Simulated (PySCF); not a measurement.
# U-r2SCAN/aug-cc-pVTZ run of [H2]+ (SMILES [H][H+])

Aim: the vertical electron affinity of [H2]+ at U-r2SCAN/aug-cc-pVTZ, from 2 runs. 

Program for the calculation: PySCF 2.14.0.

3 further runs of the same task are left out: 3 set aside as unsound or not needed.

### 1 The molecule

[H2]+: 2 atoms, total charge +1, spin state doublet. SMILES: `[H][H+]`. The shape is that of a GFN2-xTB optimisation.

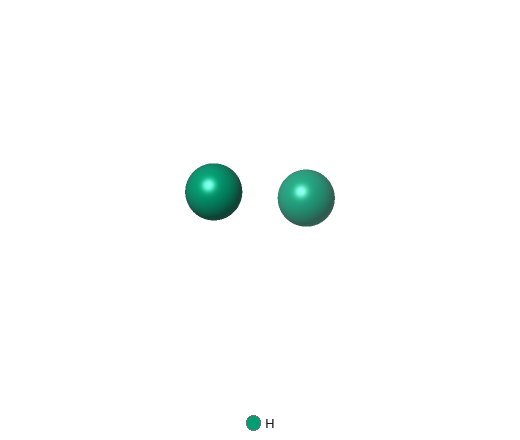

The structure, seen from a chosen angle (hydrogen teal).

### 2 The energy at U-r2SCAN/aug-cc-pVTZ

The input, run.py:

```python
# Hydrogen cation
from pyscf import gto, dft

molecule = gto.Mole()
molecule.atom = [
    ('H', (0.000000, 0.000000, 0.000000)),
    ('H', (0.000000, 0.000000, 1.026910)),
]
molecule.max_memory = 1860
molecule.spin = 1
molecule.basis = 'aug-cc-pvtz'
molecule.verbose = 3
molecule.charge = 1
molecule.build()

myscf = dft.UKS(molecule)
myscf.xc = 'r2scan'
myscf.grids.level = 5
myscf.conv_tol = 1e-10
myscf.kernel()
if not myscf.converged:
    myscf = myscf.newton().run(myscf.mo_coeff, myscf.mo_occ)

etot = myscf.e_tot
print(f'total energy: {etot:.8f} hartree')
```

Run with:

```sh
$ OMP_NUM_THREADS=1 python run.py
```

Standard output:

```text
converged SCF energy = -0.607245525617514  <S^2> = 0.75  2S+1 = 2
total energy: -0.60724553 hartree
```

Wall time 3.3 s (1 thread of Arm Neoverse V1, shared host); peak memory 0.23 GiB.

### 3 Singlet neutral H2, same level

The input, input.py:

```python
from pyscf import gto, dft

system = gto.M(
    atom=[
    ('H', (0.000000, 0.000000, 0.000000)),
    ('H', (0.000000, 0.000000, 1.026910)),
],
    basis='aug-cc-pvtz',
    max_memory=1860,
    verbose=3,
)

myscf = dft.RKS(system)
myscf.xc = 'r2scan'
myscf.conv_tol = 1e-10
myscf.grids.level = 5
myscf.kernel()
if not myscf.converged:
    myscf = myscf.newton().run(myscf.mo_coeff, myscf.mo_occ)

etot = myscf.e_tot
print('Final energy', etot)
```

Run with:

```sh
$ OMP_NUM_THREADS=1 python input.py
```

Standard output:

```text
converged SCF energy = -1.13957880306128
Final energy -1.1395788030612841
```

Wall time 2 s (1 thread of Arm Neoverse V1, shared host); peak memory 0.21 GiB.

### 4 Results

At U-r2SCAN/aug-cc-pVTZ:

```
                                           quantity        value
                        doublet [H2]+: total energy  -0.60725 Eh
  doublet [H2]+: HOMO energy (highest over α and β)    -24.54 eV
                                doublet [H2]+: ⟨S²⟩        0.750
                   singlet neutral H2: total energy  -1.13958 Eh
                  singlet neutral H2: dipole moment       0.00 D
                    singlet neutral H2: HOMO energy     -9.60 eV
vertical electron affinity (to the singlet neutral)    14.486 eV
```

At fixed nuclei the extra electron is bound by 14.49 eV (334 kcal/mol).
